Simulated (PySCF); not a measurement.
Geometry relaxation of C2H8ClGaS

C2H8ClGaS, SMILES C[S+](C)[GaH2-][Cl], computed with PBE0-D3(BJ)/def2-SVP geometry optimisation, gas phase (PySCF 2.14.0).

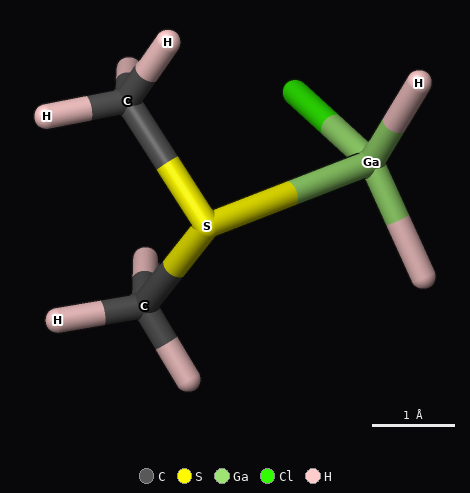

The starting structure (stick view, seen at a tilt). Sticks mark near contacts. Bond lengths as drawn: Cl–Ga 2.10 Å, C–H 1.06 to 1.11 Å, C–S 1.81 to 1.82 Å, Ga–H 1.53 to 1.55 Å and Ga–S 2.58 Å.

## Input file
```
{"job": {"xc": "PBE0", "basis": "def2-SVP", "d3": "d3bj", "grid": 1, "shake": 0.01, "kind": "geom"}, "charge": 0, "multiplicity": 1}
C     -0.998850    -1.287970    -0.457850
S     -0.454360    -0.286980     0.953150
C     -0.933000     1.380300     0.391280
Ga     2.027570    -0.192940     0.264880
Cl     1.919490     0.546780    -1.701000
H     -2.105300    -1.188680    -0.524850
H     -0.543560    -0.903040    -1.378010
H     -0.706740    -2.285920    -0.277950
H     -1.998060     1.461970     0.402020
H     -0.507530     2.079840     1.135610
H     -0.499390     1.575180    -0.575940
H      2.317770    -1.709980     0.412480
H      2.487780     0.794560     1.345840
```

The first line tells a small driver script what to run in PySCF; the rest is the geometry in Å.

Run as:
```bash
OMP_NUM_THREADS=1 python <driver script> task.json out
```

## Output
```
step   0  E = -2863.11862636  max force = 0.038176
step   1  E = -2863.12652486  max force = 0.010448
step   2  E = -2863.12719379  max force = 0.004826
step   3  E = -2863.12738078  max force = 0.002106
step   4  E = -2863.12742185  max force = 0.001099
step   5  E = -2863.12743362  max force = 0.001078
step   6  E = -2863.12742829  max force = 0.002201
step   7  E = -2863.12743799  max force = 0.001682
step   8  E = -2863.12744277  max force = 0.000544
step   9  E = -2863.12743581  max force = 0.000443
step  10  E = -2863.12743840  max force = 0.000215
optimisation converged
```

## Trajectory as extended XYZ (Å, eV, eV/Å), 11 frames, from step=0 to step=10
```
13
Properties=species:S:1:pos:R:3:forces:R:3 step=0 energy=-77909.42616
C    -0.9989   -1.2880   -0.4578   -1.2083   1.9631  -0.1621
S    -0.4544   -0.2870    0.9532    0.3992   0.2201  -0.4176
C    -0.9330    1.3803    0.3913    0.9514  -0.3757   1.1158
Ga    2.0276   -0.1929    0.2649   -0.0506  -0.7663   1.5928
Cl    1.9195    0.5468   -1.7010   -0.2467   0.5390  -1.4248
H    -2.1053   -1.1887   -0.5249    0.4345  -0.2772  -0.0294
H    -0.5436   -0.9030   -1.3780    0.1333  -0.0453  -0.0828
H    -0.7067   -2.2859   -0.2779    0.4042  -1.5428   0.2847
H    -1.9981    1.4620    0.4020   -1.1093   0.1131  -0.1130
H    -0.5075    2.0798    1.1356   -0.0942  -0.1552  -0.2046
H    -0.4994    1.5752   -0.5759    0.2417   0.1558  -0.7066
H     2.3178   -1.7100    0.4125   -0.0063  -0.3386  -0.1375
H     2.4878    0.7946    1.3458    0.1511   0.5100   0.2852
13
Properties=species:S:1:pos:R:3:forces:R:3 step=1 energy=-77909.64109
C    -1.0122   -1.2226   -0.5805    0.2773  -0.5373   0.1438
S    -0.4650   -0.2770    0.8549   -0.0978  -0.0165   0.0373
C    -0.9090    1.3889    0.3309   -0.1329   0.0755  -0.0830
Ga    2.0320   -0.2778    0.5510   -0.1548   0.1750  -0.2160
Cl    1.8619    0.4946   -1.5566    0.1712  -0.0893   0.2594
H    -2.1025   -1.1792   -0.6746   -0.1151   0.0641   0.0481
H    -0.5133   -0.8482   -1.4826    0.0675   0.0573  -0.0581
H    -0.7033   -2.2736   -0.4006   -0.1193   0.3589  -0.0771
H    -2.0075    1.4849    0.2980    0.1488  -0.0392  -0.0088
H    -0.5087    2.0813    1.0811    0.0285   0.0344   0.0433
H    -0.4546    1.6046   -0.6499    0.0018  -0.0357   0.1022
H     2.3161   -1.8227    0.6125   -0.0054   0.0913  -0.0164
H     2.4674    0.8266    1.5957   -0.0698  -0.1385  -0.1746
13
Properties=species:S:1:pos:R:3:forces:R:3 step=2 energy=-77909.65930
C    -1.0086   -1.2340   -0.5792    0.0288  -0.0630  -0.0336
S    -0.4829   -0.2779    0.8545    0.0672  -0.0356   0.1468
C    -0.9134    1.3942    0.3387   -0.0136   0.0149  -0.0427
Ga    2.0083   -0.2711    0.5436   -0.0739   0.0598  -0.2481
Cl    1.9352    0.4817   -1.5642    0.0031  -0.0484   0.2232
H    -2.1018   -1.1800   -0.6758    0.0156   0.0157  -0.0231
H    -0.4977   -0.8578   -1.4773   -0.0073   0.0004  -0.0126
H    -0.7085   -2.2765   -0.3963   -0.0152   0.0647   0.0035
H    -2.0069    1.4910    0.2868    0.0186   0.0023  -0.0250
H    -0.5215    2.0797    1.1024    0.0013  -0.0262   0.0042
H    -0.4385    1.6118   -0.6286    0.0146   0.0164  -0.0013
H     2.3015   -1.8081    0.5998   -0.0147  -0.0139   0.0193
H     2.4362    0.8266    1.5748   -0.0245   0.0130  -0.0104
13
Properties=species:S:1:pos:R:3:forces:R:3 step=3 energy=-77909.66438
C    -0.9978   -1.2383   -0.5811   -0.0600   0.1083  -0.0693
S    -0.4905   -0.2837    0.8610    0.0215  -0.0170   0.0852
C    -0.9013    1.3915    0.3361    0.0269   0.0083   0.0066
Ga    1.9831   -0.2716    0.5401   -0.0304   0.0064  -0.0960
Cl    1.9177    0.5031   -1.5457    0.0154  -0.0382   0.0542
H    -2.0897   -1.1754   -0.6930    0.0355  -0.0039  -0.0307
H    -0.4728   -0.8637   -1.4729   -0.0213  -0.0080   0.0173
H    -0.7070   -2.2774   -0.3927    0.0208  -0.0902   0.0235
H    -1.9909    1.4966    0.2594   -0.0375   0.0063  -0.0165
H    -0.5188    2.0698    1.1111   -0.0158  -0.0124  -0.0032
H    -0.4022    1.6081   -0.6187    0.0157   0.0119  -0.0177
H     2.2745   -1.8074    0.6086    0.0065  -0.0258  -0.0086
H     2.3973    0.8281    1.5675    0.0226   0.0544   0.0552
13
Properties=species:S:1:pos:R:3:forces:R:3 step=4 energy=-77909.66550
C    -0.9946   -1.2346   -0.5870   -0.0266   0.0565  -0.0228
S    -0.4985   -0.2850    0.8649   -0.0135  -0.0082   0.0023
C    -0.9021    1.3916    0.3351    0.0265   0.0049   0.0138
Ga    1.9741   -0.2722    0.5492    0.0250  -0.0150  -0.0115
Cl    1.9279    0.4822   -1.5378   -0.0041   0.0108  -0.0066
H    -2.0837   -1.1677   -0.7142    0.0048   0.0005  -0.0086
H    -0.4595   -0.8596   -1.4718    0.0032  -0.0043   0.0085
H    -0.7093   -2.2761   -0.3964    0.0093  -0.0529   0.0059
H    -1.9907    1.4970    0.2394   -0.0161  -0.0006  -0.0133
H    -0.5331    2.0665    1.1189   -0.0160   0.0062   0.0009
H    -0.3863    1.6117   -0.6105    0.0064  -0.0001  -0.0078
H     2.2687   -1.8089    0.6152   -0.0011  -0.0087   0.0164
H     2.3887    0.8347    1.5746    0.0022   0.0108   0.0227
13
Properties=species:S:1:pos:R:3:forces:R:3 step=5 energy=-77909.66582
C    -0.9932   -1.2323   -0.5958    0.0075  -0.0109   0.0195
S    -0.5072   -0.2871    0.8640   -0.0181   0.0020  -0.0342
C    -0.9014    1.3916    0.3303    0.0027  -0.0016   0.0015
Ga    1.9701   -0.2752    0.5617    0.0343  -0.0080   0.0554
Cl    1.9384    0.4817   -1.5218   -0.0079   0.0135  -0.0341
H    -2.0796   -1.1584   -0.7378   -0.0106   0.0044   0.0014
H    -0.4454   -0.8597   -1.4731    0.0159   0.0005  -0.0073
H    -0.7168   -2.2779   -0.4027   -0.0071   0.0155  -0.0081
H    -1.9886    1.4957    0.2121    0.0076  -0.0035  -0.0087
H    -0.5503    2.0659    1.1228   -0.0098   0.0042   0.0036
H    -0.3670    1.6140   -0.6049   -0.0010  -0.0027   0.0045
H     2.2637   -1.8130    0.6335   -0.0036   0.0091   0.0103
H     2.3789    0.8346    1.5912   -0.0099  -0.0223  -0.0037
13
Properties=species:S:1:pos:R:3:forces:R:3 step=6 energy=-77909.66568
C    -0.9871   -1.2256   -0.6170    0.0315  -0.0767   0.0517
S    -0.5263   -0.2901    0.8583   -0.0064   0.0165  -0.0651
C    -0.9016    1.3920    0.3184   -0.0227  -0.0067  -0.0075
Ga    1.9619   -0.2824    0.5950    0.0219  -0.0057   0.1132
Cl    1.9597    0.4721   -1.4872   -0.0069   0.0212  -0.0573
H    -2.0680   -1.1360   -0.7882   -0.0164   0.0058   0.0077
H    -0.4112   -0.8584   -1.4781    0.0196   0.0028  -0.0151
H    -0.7307   -2.2772   -0.4190   -0.0191   0.0748  -0.0213
H    -1.9836    1.4916    0.1520    0.0271  -0.0041  -0.0006
H    -0.5906    2.0641    1.1291    0.0001   0.0012   0.0040
H    -0.3290    1.6208   -0.5927   -0.0067  -0.0038   0.0127
H     2.2527   -1.8208    0.6773   -0.0046   0.0171   0.0036
H     2.3554    0.8296    1.6314   -0.0174  -0.0426  -0.0260
13
Properties=species:S:1:pos:R:3:forces:R:3 step=7 energy=-77909.66594
C    -0.9823   -1.2221   -0.6310    0.0265  -0.0684   0.0404
S    -0.5371   -0.2905    0.8509    0.0083   0.0167  -0.0483
C    -0.9026    1.3929    0.3092   -0.0256  -0.0075  -0.0108
Ga    1.9576   -0.2871    0.6196   -0.0024  -0.0045   0.0865
Cl    1.9732    0.4691   -1.4640   -0.0019   0.0136  -0.0366
H    -2.0602   -1.1242   -0.8170   -0.0105   0.0048   0.0034
H    -0.3911   -0.8589   -1.4836    0.0125   0.0037  -0.0116
H    -0.7370   -2.2756   -0.4304   -0.0138   0.0640  -0.0162
H    -1.9806    1.4901    0.1178    0.0217  -0.0019   0.0020
H    -0.6130    2.0633    1.1291    0.0049  -0.0015   0.0031
H    -0.3106    1.6256   -0.5884   -0.0036  -0.0016   0.0103
H     2.2457   -1.8253    0.7058   -0.0033   0.0119  -0.0012
H     2.3395    0.8224    1.6613   -0.0126  -0.0294  -0.0210
13
Properties=species:S:1:pos:R:3:forces:R:3 step=8 energy=-77909.66607
C    -0.9716   -1.2178   -0.6540    0.0025  -0.0106   0.0001
S    -0.5541   -0.2901    0.8368    0.0194   0.0088  -0.0042
C    -0.9044    1.3951    0.2927   -0.0127  -0.0032  -0.0059
Ga    1.9457   -0.2943    0.6623   -0.0280  -0.0080   0.0157
Cl    1.9947    0.4654   -1.4238    0.0047   0.0031  -0.0012
H    -2.0445   -1.1094   -0.8632    0.0037  -0.0002  -0.0046
H    -0.3573   -0.8601   -1.4931   -0.0015   0.0025  -0.0010
H    -0.7415   -2.2719   -0.4487    0.0018   0.0051  -0.0003
H    -1.9751    1.4907    0.0668    0.0007   0.0018   0.0026
H    -0.6434    2.0614    1.1257    0.0067  -0.0026  -0.0010
H    -0.2848    1.6333   -0.5841    0.0029   0.0015   0.0010
H     2.2296   -1.8321    0.7500   -0.0003  -0.0023  -0.0026
H     2.3084    0.8095    1.7123    0.0001   0.0041   0.0014
13
Properties=species:S:1:pos:R:3:forces:R:3 step=9 energy=-77909.66588
C    -0.9631   -1.2157   -0.6690   -0.0026   0.0110  -0.0116
S    -0.5659   -0.2897    0.8279    0.0114   0.0034   0.0074
C    -0.9055    1.3968    0.2817   -0.0038  -0.0014  -0.0028
Ga    1.9339   -0.2989    0.6900   -0.0228  -0.0073  -0.0051
Cl    2.0101    0.4645   -1.3955    0.0044   0.0011   0.0043
H    -2.0321   -1.1026   -0.8953    0.0051  -0.0023  -0.0041
H    -0.3340   -0.8606   -1.4984   -0.0041   0.0014   0.0022
H    -0.7410   -2.2702   -0.4601    0.0064  -0.0139   0.0041
H    -1.9714    1.4931    0.0351   -0.0056   0.0022   0.0031
H    -0.6607    2.0601    1.1219    0.0058  -0.0009  -0.0018
H    -0.2688    1.6376   -0.5820    0.0026   0.0010  -0.0023
H     2.2152   -1.8370    0.7773    0.0002  -0.0047  -0.0009
H     2.2849    0.8023    1.7457    0.0032   0.0104   0.0076
13
Properties=species:S:1:pos:R:3:forces:R:3 step=10 energy=-77909.66595
C    -0.9597   -1.2160   -0.6730   -0.0009   0.0103  -0.0100
S    -0.5690   -0.2892    0.8253    0.0017   0.0003   0.0073
C    -0.9064    1.3975    0.2785    0.0000  -0.0002  -0.0017
Ga    1.9288   -0.2998    0.6975   -0.0110  -0.0025  -0.0075
Cl    2.0149    0.4660   -1.3873    0.0019  -0.0004   0.0057
H    -2.0278   -1.1040   -0.9039    0.0032  -0.0023  -0.0019
H    -0.3276   -0.8602   -1.4998   -0.0025   0.0008   0.0017
H    -0.7370   -2.2701   -0.4626    0.0052  -0.0107   0.0025
H    -1.9718    1.4951    0.0302   -0.0045   0.0015   0.0026
H    -0.6620    2.0600    1.1194    0.0038   0.0000  -0.0019
H    -0.2675    1.6381   -0.5838    0.0008  -0.0001  -0.0025
H     2.2092   -1.8383    0.7837    0.0000  -0.0028   0.0002
H     2.2775    0.8006    1.7553    0.0024   0.0062   0.0057
```

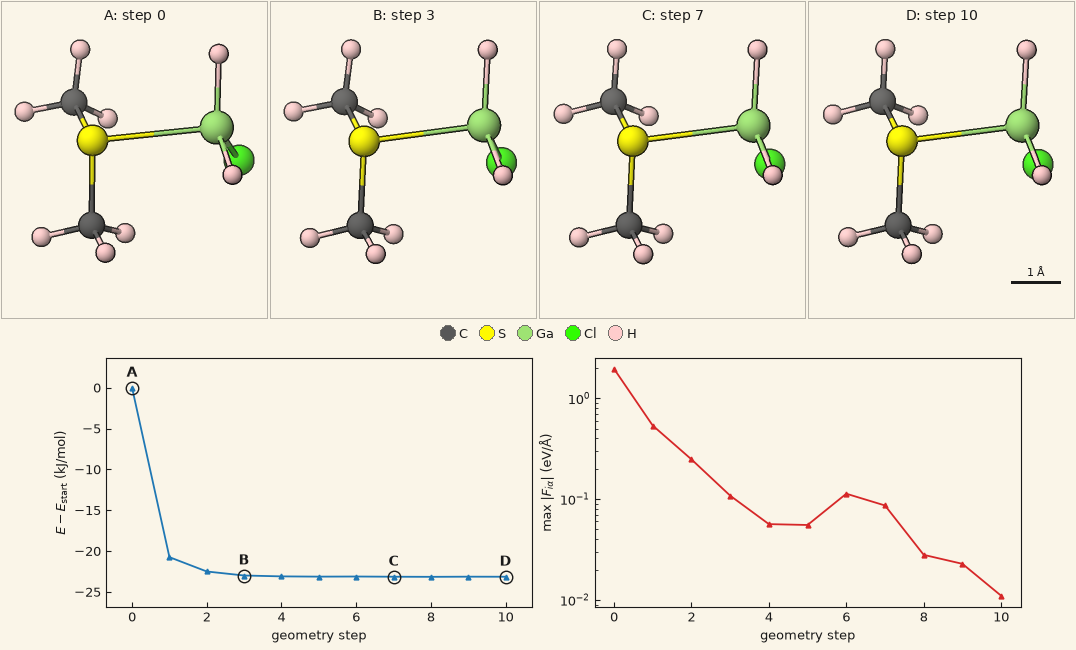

Frames of the relaxation (ball-and-stick view, seen at a tilt) above the curves, on which the letters mark them (steps are counted from 0).

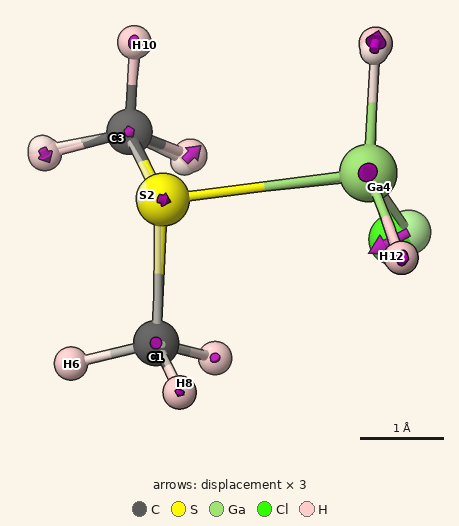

Start (faint) and end (solid) with the displacements as pink arrows, magnified 3 times (ball-and-stick view, seen at a tilt). The two geometries are laid on each other by the best rigid fit. The atom that moves furthest after the best rigid fit is Cl5 (0.19 Å). Largest moves by element: Cl 0.19 Å, H 0.11 Å, Ga 0.11 Å, S 0.06 Å, C 0.04 Å. Among the contacts that change: Ga4–Cl5 2.103 → 2.223 Å, S2–Ga4 2.577 → 2.501 Å, C1–H8 1.055 → 1.098 Å, Ga4–H13 1.535 → 1.566 Å. Among the angles that change: H12–Ga4–H13 120.4° → 127.8°, S2–Ga4–Cl5 102.3° → 94.9°, Cl5–Ga4–H13 116.6° → 112.5°. After 10 geometry steps the energy has fallen by 23.1 kJ/mol. Largest force component: 2 eV/Å at the start, 0.011 eV/Å at the end. (Atoms are counted from 1 in the order of the input.)

## Summary

| quantity | value |
| --- | --- |
| outcome | converged |
| total energy | −2863.127438 hartree |
| dipole moment | 4.37 D |
| point group | Cs |
| hardware | 1 CPU thread, shared host |
| wall time | 2 min |
| peak memory | 0.55 GiB |

Hardware: one thread of Arm Neoverse V1. The machine was shared with other jobs.
